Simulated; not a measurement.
# Single-point calculation of Al₄CN₄

System: Al₄CN₄ (slab, 9 atoms in the cell).
Method: DFT, PBE, dispersion d3bj, plane waves, PAW, PAW set soft_1, spin-polarised.

Figures and captions count atoms from 1; the log counts them from 0 in places.

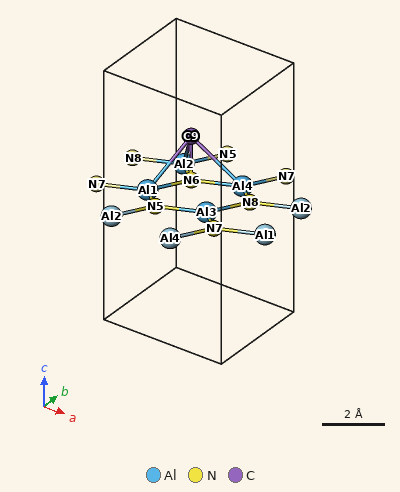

**Figure 1.** The input geometry (ball-and-stick view of the cell of the calculation, with the vacuum cut short, seen slightly off an axis; neighbours outside the cell are drawn fainter; atoms are numbered from 1 in the order of the input). An atom can appear more than once, as a periodic image. Near neighbours in the periodic cell (some may lie outside the picture): Al has 1 C at 2.34 Å and 3 N at 1.80 Å; Al has 3 N at 1.80 Å; N has 3 Al at 1.80 Å; N has 3 Al at 1.80 Å and 1 C at 1.49 Å; C has 3 Al at 2.34 Å and 1 N at 1.49 Å.

Results in brief

```csv
quantity,value
outcome,converged
electrons treated,36
free energy,−3939.4057 eV
Fermi energy,−1.578 eV
gap on the k-point mesh,1.14 eV
net moment of the cell,2.00 μB
integrated absolute moment,2.06 μB
largest force (length of the vector),2.068 eV/Å
hardware,"1 thread of Arm Neoverse V1, 24 GiB of memory available, shared host"
wall time,35 s
peak memory,0.69 GiB
```

Notes

Settings chosen away from the usual ones: basis.ecutwfc removed.

Input
```yaml
crystal:
  lattice:
    - [6.242170092, 0.0, 0.0]
    - [-3.121085046, 5.4058778744, 0.0]
    - [0.0, 0.0, 15.5]
  atoms:
    - { symbol: Al, position: [0.1666666667, 0.3333333333, 0.2580645161], spin: 0.2 }
    - { symbol: Al, position: [0.1666666667, 0.8333333333, 0.2580645161], spin: 0.2 }
    - { symbol: Al, position: [0.6666666667, 0.3333333333, 0.2580645161], spin: 0.2 }
    - { symbol: Al, position: [0.6666666667, 0.8333333333, 0.2580645161], spin: 0.2 }
    - { symbol: "N", position: [0.3333333333, 0.1666666667, 0.2580645161], spin: 0.2 }
    - { symbol: "N", position: [0.3333333333, 0.6666666667, 0.2580645161], spin: 0.2 }
    - { symbol: "N", position: [0.8333333333, 0.1666666667, 0.2580645161], spin: 0.2 }
    - { symbol: "N", position: [0.8333333333, 0.6666666667, 0.2580645161], spin: 0.2 }
    - { symbol: C, position: [0.3333333333, 0.6666666667, 0.3543968911], spin: 0.2 }
kpoints:
  mp_grid: { grid: [6, 6, 1] }
hamiltonian:
  xc: pbe
  pseudopotentials: { kind: paw, paw: { folder: soft_1 } }
  dispersion: d3bj
scf:
  occupations: { method: gaussian, width: 0.05 }
output:
  forces: true
  eigenvalues: true
magnetization:
  spin_polarized: true
efield:
  axis: 3
  dipole_correction: true
  ramp_width: 0.04
```

Command:
```bash
dft run input.yaml --threads 1 --pin off --max-ram 3072MiB --backend cpu --events-out ev --progress --plain --runs-dir out
```

What the program printed
```
Engine: dft, aarch64-unknown-linux-gnu
Pseudopotentials: kind: paw
Pseudopotential: Al, paw, valence charge 3, recommended cutoff 420 eV (normal), [file]
Pseudopotential: N, paw, valence charge 5, recommended cutoff 420 eV (normal), [file]
Pseudopotential: C, paw, valence charge 4, recommended cutoff 420 eV (normal), [file]
Functional definition: PBE
  parameter kappa = 0.804
  parameter beta = 0.06672455060314922
  exchange = pbe_x(kappa = kappa, mu = beta*pi^2/3)
  correlation = pbe_c(beta = beta)
Crystal: 9 atoms, lattice volume = 523.038 Å³
Basis set: ecut = 420 eV, 10251 PW (Γ), exchange–correlation on 90×90×216 points (8 copies of the dense FFT grid, shifted against one another)
Bands: 28, of which v1, the nominal top of the filled ones, is band 18 counted from 1 (17 counted from 0)
Symmetry: 6 space group operations
k-points: 7 of 36 (time reversal used)
Non-local potential: Al, projectors of the file, l = 0: 2, l = 1: 2, l = 2: 1
Non-local potential: N, projectors of the file, l = 0: 2, l = 1: 2, l = 2: 1
Non-local potential: C, projectors of the file, l = 0: 2, l = 1: 2, l = 2: 1
PAW form: soft (Blöchl's): semilocal exchange-correlation on the pseudo side does not see the compensation charge
PAW one-centre angular grid: Al, 110 points (default); XC on 64 Gauss nodes
PAW one-centre angular grid: N, 110 points (default); XC on 64 Gauss nodes
PAW one-centre angular grid: C, 110 points (default); XC on 64 Gauss nodes
Initial density: superposition of atomic densities (neutral atoms: chi_scale 0, normalization atom)
Starting moments: Σ|m| = 1.8 μB on 9 of 9 sites
Initial wavefunctions: pseudopotential atomic-orbital guess
Functional: x = pbe(κ = 0.804, μ = 0.2195149727645171), c = pbe(β = 0.06672455060314922)
SCF iter   1: F=—  HF=-3952.655928 eV  |F-HF|=—  |Δ(HF+E_count)|=         —  Δρ=4.41e-2 (↑4.06e-2 ↓4.41e-2)  dr2=4.62e1  dr2_m=7.75e-1  M=1.982 μB ∫|m|=1.997 μB  β_m=0.30  ethr=3.10e-3  p=0.000 e·Å  D=1.00e-6 V/Å  ΔV_dip=-0.00 eV  dr2_dipole=1.55e-1  V_vac-E_F(+/−)=7.49/7.49 eV  ⟨swp⟩=9.5  Hψ=2415  notcnv=0  defer=3
efield: sawtooth ramp at fractional position 0.7862 (placed from the atoms, in the widest stretch of the axis that holds none; the zero of the levels goes with the place), width 0.0400; the density the first Hamiltonian is built on has a dipole p = 0.000 e·Å; the dipole correction subtracts the counter field D = 1.00e-6 V/Å, which shifts the + side's vacuum level by -0.00 eV against the − side's; the planar-averaged density in the ramp window peaks in size at 1.8e-6 e/Å³
preconditioner: auto → Resta (q_TF=auto, 1.747 Å⁻¹)  ε∞=1.6  [insulator: Δε(μ)=0.114 eV  Ē_g=10.780 eV  σ=0.050 eV  W_gap=0.89  n_scr=50 (ndim 8)  ℏωp=8.6 eV  f_vac=0.636  D(μ)=1.22/eV (n_scr^D=2)  ε∞_Penn≈1.6  vacuum switching on, ρ_ref=8.4e-3 e/Å³]
spin=Collinear: Resta preconditioning applied to the charge; magnetization (m = ρ↑ − ρ↓) channel mixes plain (no charge-response kernel on spin).
SCF iter   2: F=—  HF=-3940.451306 eV  |F-HF|=—  |Δ(HF+E_count)|=    1.22e1  Δρ=1.58e-2 (↑1.58e-2 ↓1.49e-2)  dr2=4.84e0  dr2_m=3.45e-1  M=2.000 μB ∫|m|=2.010 μB  β_m=0.30  ethr=3.10e-3  p=-0.206 e·Å  D=-7.13e-2 V/Å  ΔV_dip=1.11 eV  dr2_dipole=6.10e-2  V_vac-E_F(+/−)=6.40/5.29 eV  ⟨swp⟩=3.8  Hψ=1148  notcnv=0  defer=36  κ⁻¹=1.0e0(r=1)
SCF iter   3: F=—  HF=-3939.420146 eV  |F-HF|=—  |Δ(HF+E_count)|=    1.03e0  Δρ=1.02e-2 (↑1.02e-2 ↓9.49e-3)  dr2=8.51e-1  dr2_m=1.42e-1  M=2.000 μB ∫|m|=2.014 μB  β_m=0.30  ethr=3.10e-3  p=-0.373 e·Å  D=-1.29e-1 V/Å  ΔV_dip=2.00 eV  dr2_dipole=1.27e-4  V_vac-E_F(+/−)=5.68/3.68 eV  ⟨swp⟩=2.9  Hψ=856  notcnv=0  defer=62  κ⁻¹=1.9e-2(r=2)
SCF iter   4: F=—  HF=-3939.325916 eV  |F-HF|=—  |Δ(HF+E_count)|=   9.42e-2  Δρ=5.33e-3 (↑5.13e-3 ↓5.33e-3)  dr2=1.89e-1  dr2_m=7.31e-2  M=2.000 μB ∫|m|=2.020 μB  β_m=0.30  ethr=2.36e-3  p=-0.393 e·Å  D=-1.36e-1 V/Å  ΔV_dip=2.11 eV  dr2_dipole=3.06e-4  V_vac-E_F(+/−)=5.32/3.21 eV  ⟨swp⟩=2.3  Hψ=434  notcnv=0  defer=62  κ⁻¹=3.8e-3(r=3)
SCF iter   5: F=—  HF=-3939.343258 eV  |F-HF|=—  |Δ(HF+E_count)|=   1.73e-2  Δρ=3.03e-3 (↑2.93e-3 ↓3.03e-3)  dr2=6.52e-3  dr2_m=4.02e-2  M=2.000 μB ∫|m|=2.027 μB  β_m=0.30  ethr=5.25e-4  p=-0.422 e·Å  D=-1.46e-1 V/Å  ΔV_dip=2.26 eV  dr2_dipole=2.73e-5  V_vac-E_F(+/−)=5.10/2.83 eV  ⟨swp⟩=4.5  Hψ=793  notcnv=0  defer=62  κ⁻¹=6.0e-4(r=4)
SCF iter   6: F=—  HF=-3939.370562 eV  |F-HF|=—  |Δ(HF+E_count)|=   2.73e-2  Δρ=2.25e-3 (↑2.25e-3 ↓2.23e-3)  dr2=1.30e-3  dr2_m=2.36e-2  M=2.000 μB ∫|m|=2.032 μB  β_m=0.30  ethr=1.81e-5  p=-0.426 e·Å  D=-1.47e-1 V/Å  ΔV_dip=2.29 eV  dr2_dipole=1.04e-5  V_vac-E_F(+/−)=5.09/2.81 eV  ⟨swp⟩=2.8  Hψ=712  notcnv=0  defer=57  κ⁻¹=2.1e-5(r=5)
SCF iter   7: F=—  HF=-3939.386112 eV  |F-HF|=—  |Δ(HF+E_count)|=   1.55e-2  Δρ=1.70e-3 (↑1.70e-3 ↓1.66e-3)  dr2=2.69e-4  dr2_m=1.34e-2  M=2.000 μB ∫|m|=2.037 μB  β_m=1.20  ethr=3.62e-6  p=-0.430 e·Å  D=-1.49e-1 V/Å  ΔV_dip=2.31 eV  dr2_dipole=3.64e-6  V_vac-E_F(+/−)=5.07/2.76 eV  ⟨swp⟩=2.0  Hψ=622  notcnv=0  defer=57
Mixer restart at iter 7: flushing history
spin-set hold released at iteration 7 (site moments contracting): the magnetisation degrees of freedom join the quasi-Newton model from the next iteration; the mixer history was flushed
SCF iter   8: F=—  HF=-3939.404337 eV  |F-HF|=—  |Δ(HF+E_count)|=   1.82e-2  Δρ=2.66e-4 (↑1.83e-4 ↓2.66e-4)  dr2=5.41e-4  dr2_m=1.27e-4  M=2.000 μB ∫|m|=2.052 μB  β_m=0.31  ethr=7.48e-7  p=-0.429 e·Å  D=-1.49e-1 V/Å  ΔV_dip=2.30 eV  dr2_dipole=9.75e-6  V_vac-E_F(+/−)=5.04/2.74 eV  ⟨swp⟩=3.9  Hψ=900  notcnv=0  defer=57
density mixer auto → msr1: gapped (density of states about μ 0.19 of a free-electron gas's, 50 screened modes)
SCF iter   9: F=—  HF=-3939.405002 eV  |F-HF|=—  |Δ(HF+E_count)|=   6.65e-4  Δρ=1.61e-4 (↑1.49e-4 ↓1.61e-4)  dr2=1.73e-4  dr2_m=6.60e-5  M=2.000 μB ∫|m|=2.052 μB  β_m=0.58  ethr=7.48e-7  p=-0.428 e·Å  D=-1.48e-1 V/Å  ΔV_dip=2.30 eV  dr2_dipole=2.44e-7  V_vac-E_F(+/−)=5.04/2.74 eV  ⟨swp⟩=2.0  Hψ=574  notcnv=0  defer=57
SCF iter  10: F=—  HF=-3939.405707 eV  |F-HF|=—  |Δ(HF+E_count)|=   7.04e-4  Δρ=1.25e-4 (↑7.77e-5 ↓1.25e-4)  dr2=2.39e-4  dr2_m=1.23e-5  M=2.000 μB ∫|m|=2.052 μB  β_m=0.50  ethr=4.80e-7  p=-0.429 e·Å  D=-1.49e-1 V/Å  ΔV_dip=2.30 eV  dr2_dipole=1.15e-5  V_vac-E_F(+/−)=5.04/2.73 eV  ⟨swp⟩=2.1  Hψ=580  notcnv=0  defer=57
SCF iter  11: F=—  HF=-3939.405737 eV  |F-HF|=—  |Δ(HF+E_count)|=   3.03e-5  Δρ=2.39e-5 (↑1.98e-5 ↓2.39e-5)  dr2=4.11e-6  dr2_m=1.40e-6  M=2.000 μB ∫|m|=2.052 μB  β_m=0.54  ethr=4.80e-7  p=-0.428 e·Å  D=-1.48e-1 V/Å  ΔV_dip=2.29 eV  dr2_dipole=7.01e-10  V_vac-E_F(+/−)=5.03/2.74 eV  ⟨swp⟩=2.0  Hψ=578  notcnv=0  defer=57
SCF iter  12: F=—  HF=-3939.405737 eV  |F-HF|=—  |Δ(HF+E_count)|=   2.22e-7  Δρ=1.07e-5 (↑1.07e-5 ↓6.15e-6)  dr2=3.27e-7  dr2_m=2.80e-7  M=2.000 μB ∫|m|=2.052 μB  β_m=0.62  ethr=1.14e-8  p=-0.428 e·Å  D=-1.48e-1 V/Å  ΔV_dip=2.29 eV  dr2_dipole=1.36e-8  V_vac-E_F(+/−)=5.03/2.74 eV  ⟨swp⟩=2.0  Hψ=643  notcnv=0  defer=57
iter 13 did not close the SCF: its close was put off for a magnetic moment that had not settled (scf_convergence_deferred on its scf_iter line)
SCF iter  13: F=-3939.405738 eV  HF=-3939.405738 eV  |F-HF|=1.72e-8  |Δ(HF+E_count)|=   4.31e-7  Δρ=3.81e-6 (↑2.65e-6 ↓3.81e-6)  dr2=4.95e-8  dr2_m=4.42e-8  M=2.000 μB ∫|m|=2.052 μB  β_m=0.68  ethr=2.78e-10  p=-0.428 e·Å  D=-1.48e-1 V/Å  ΔV_dip=2.29 eV  dr2_dipole=3.61e-9  V_vac-E_F(+/−)=5.03/2.74 eV  ⟨swp⟩=20.6  Hψ=3130  notcnv=0
iter 14 did not close the SCF: its close was put off for a magnetic moment that had not settled (scf_convergence_deferred on its scf_iter line)
SCF iter  14: F=-3939.405738 eV  HF=-3939.405738 eV  |F-HF|=3.78e-9  |Δ(HF+E_count)|=   5.86e-8  Δρ=1.30e-6 (↑1.30e-6 ↓5.93e-7)  dr2=7.49e-9  dr2_m=3.69e-9  M=2.000 μB ∫|m|=2.052 μB  β_m=0.68  ethr=1.38e-10  p=-0.428 e·Å  D=-1.48e-1 V/Å  ΔV_dip=2.29 eV  dr2_dipole=2.53e-10  V_vac-E_F(+/−)=5.03/2.74 eV  ⟨swp⟩=3.0  Hψ=1455  notcnv=0
SCF iter  15: F=-3939.405738 eV  HF=-3939.405738 eV  |F-HF|=2.13e-9  |Δ(HF+E_count)|=   2.28e-9  Δρ=6.20e-7 (↑3.63e-7 ↓6.20e-7)  dr2=3.00e-9  dr2_m=6.27e-10  M=2.000 μB ∫|m|=2.052 μB  ethr=2.08e-11  p=-0.428 e·Å  D=-1.48e-1 V/Å  ΔV_dip=2.29 eV  dr2_dipole=8.40e-11  V_vac-E_F(+/−)=5.03/2.74 eV  ⟨swp⟩=2.5  Hψ=1220  notcnv=0
SCF 1 converged in 15 iterations: F = -3939.405738 eV  dr2 = 3.00e-9
  greatest PAW one-centre occupation: 0.805 electrons in one spin orbital (limit 2), on the N atom at site 5 (counted from 0), in its partial waves of l = 0
```

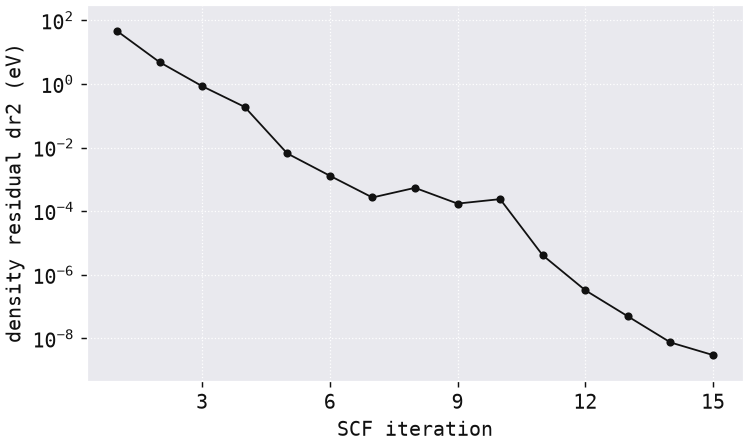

**Figure 2.** Convergence of the self-consistent field: density residual dr2 against the SCF iteration. The residual comes down, with one marked jump up, by a factor of about 2, at step 8.

```
SCF converged after 15 iterations
Magnetization: 2.0000 μB (19.0000 up, 17.0000 down)
Absolute magnetization: 2.0555 μB (∫|ρ↑−ρ↓|, with the PAW one-centre terms)
Spin contamination: 0.0057 ħ² per cell (⟨S²⟩ above its minimum at these occupations)
Per-site moments (μB) at R_I (Å): [(0.00968455348190108, 0.743308207731062), (0.009684553481901132, 0.7433082077310617), (0.0002159233376393643, 0.743308207731062), (0.00968455348190109, 0.7433082077310617), (0.021037583832068316, 0.7433082077310617), (0.11250499986017612, 0.6159251226562501), (0.02103758383206835, 0.7433082077310617), (0.02103758383206836, 0.743308207731062), (0.5195104272077706, 0.6159251226562501)]
Free energy (F): -3939.405738 eV
Harris-Foulkes:  -3939.405738 eV  (|F-HF|=2.13e-9)
Internal energy: -3939.405738 eV  (E = F + TS)
E sigma→0 (E₀):  -3939.405738 eV
Fermi energy:    -1.578001 eV
Dipole field:    D = -0.148040 V/Å  (p = -0.427907 e·Å, saw-weighted, corrected)
Work function:   Φ+ = 5.0314 eV   Φ− = 2.7368 eV
Levels:          The Fermi level and band energies are counted from a zero that moves with the ramp; work functions are not
--- Per-component energies (eV) ---
  E_band       = -321.312347
  E_kinetic    = 696.674145
  E_local      = -7611.643459  (includes V_loc(G=0)·N_el)
  E_nonlocal   = 205.825398
  E_hartree    = 3484.478414
  E_xc         = -435.018785
  E_vxc        = -474.333168  (∫ρ·V_xc dr)
  E_paw        = -2491.120375  (= ΣΔE_a)
  E_vpaw       = -103.763558  (= ΣTr[D̂ρ^β])
  E_aug_tail   = 0.003552  (compensation charges beyond the density's cutoff)
  E_efield     = 0.031674  (sawtooth field / dipole correction)
  E_vefield    = -3.031292  (∫n·V_field dr)
  E_ewald      = 2212.239784
  E_disp       = -0.876085  (pairwise vdW)
  E_smearing   = -0.000000  (= −TS)
  E_closure    = -0.000000  (closes the sum)
  Σ components = -3939.405738   (vs F -3939.405738, Δ=0.00e0)
--- Forces (eV/Å), atoms counted from 1 ---
  atom   1  Al     0.00000000    -1.81453268     0.99224499
  atom   2  Al    -1.57143140     0.90726634     0.99224499
  atom   3  Al     0.00000000     0.00000000     0.33672947
  atom   4  Al     1.57143140     0.90726634     0.99224499
  atom   5  N      0.08890643     0.05133015    -0.53275261
  atom   6  N     -0.00000000    -0.00000000    -1.71568983
  atom   7  N     -0.08890643     0.05133015    -0.53275261
  atom   8  N     -0.00000000    -0.10266030    -0.53275261
  atom   9  C     -0.00000000     0.00000000     0.00046947
  max |Σ_I F_I| component: 1.37e-5 eV/Å
--- Band table (eV; the first three rows and the last of 14) ---
  k-point 0 ↑: bands = ["-20.6770", "-17.2239", "-16.2495", "-16.2495", "-11.6250", "-10.1431", "-10.1431", "-8.7356", "-6.4947", "-6.4947", "-5.6346", "-5.5127", "-5.4482", "-4.8765", "-4.8765", "-4.2068", "-4.2068", "-2.6398", "-2.6398", "-0.6401", "1.2470", "1.5179", "1.7497", "1.7497", "2.0052", "2.5224", "2.6514", "2.6514"]
  k-point 1 ↑: bands = ["-20.6702", "-17.1937", "-16.3315", "-16.2576", "-11.6274", "-10.0572", "-9.9695", "-8.5679", "-6.7597", "-6.4976", "-5.6071", "-5.6018", "-5.5274", "-5.1408", "-4.9271", "-4.3607", "-4.2517", "-2.5634", "-2.5056", "-0.4342", "1.3294", "1.5834", "1.6988", "1.9039", "2.1645", "2.6558", "2.7863", "2.8883"]
  k-point 2 ↑: bands = ["-20.6565", "-17.1100", "-16.5154", "-16.2737", "-11.6298", "-9.8681", "-9.5482", "-8.1838", "-7.2194", "-6.5400", "-6.0649", "-5.9024", "-5.5255", "-5.2969", "-5.0101", "-4.6503", "-4.3325", "-2.4196", "-2.2649", "0.0341", "1.0306", "1.7862", "1.9634", "2.1084", "2.4572", "2.9343", "3.1728", "3.6178"]
  k-point 6 ↓: bands = ["-20.2165", "-16.8334", "-16.8303", "-16.2052", "-10.6092", "-9.0170", "-8.9413", "-7.4636", "-7.3829", "-7.3714", "-5.9854", "-5.9441", "-5.4386", "-5.0827", "-5.0767", "-4.4419", "-4.1235", "-0.5923", "-0.4505", "0.8579", "1.0959", "1.1343", "2.3065", "3.1023", "3.3188", "3.3571", "3.3577", "3.6186"]
```

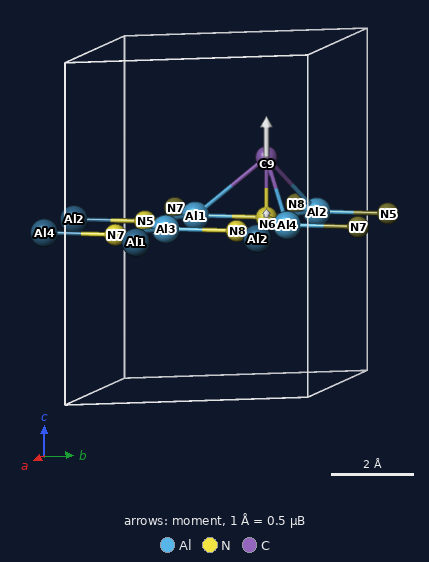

**Figure 3.** Magnetic moments of the sites as white arrows (ball-and-stick view of the cell of the calculation, with the vacuum cut short, seen slightly off an axis; neighbours outside the cell are drawn fainter; atoms are numbered from 1 in the order of the input); small moments hardly show. The run is collinear, so the axis drawn is arbitrary. Site moments: C9 (0.52 μB); N6 (0.11 μB). They are counted near the atoms and needn't add up to the moment of the cell.

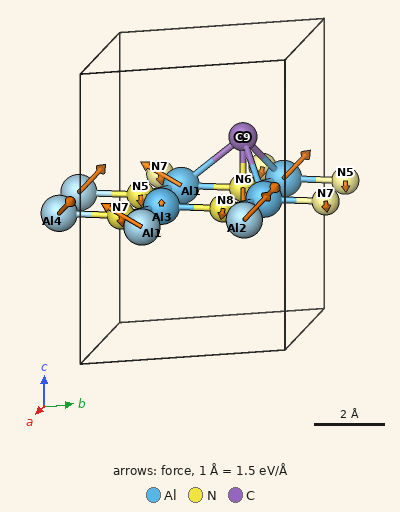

**Figure 4.** Forces on the atoms as orange arrows (ball-and-stick view of the cell of the calculation, with the vacuum cut short, seen slightly off an axis; neighbours outside the cell are drawn fainter; atoms are numbered from 1 in the order of the input). The largest act on Al1, Al2, Al4 (2.07 eV/Å); N6 (1.72 eV/Å). The geometry is not a stationary point of this energy.
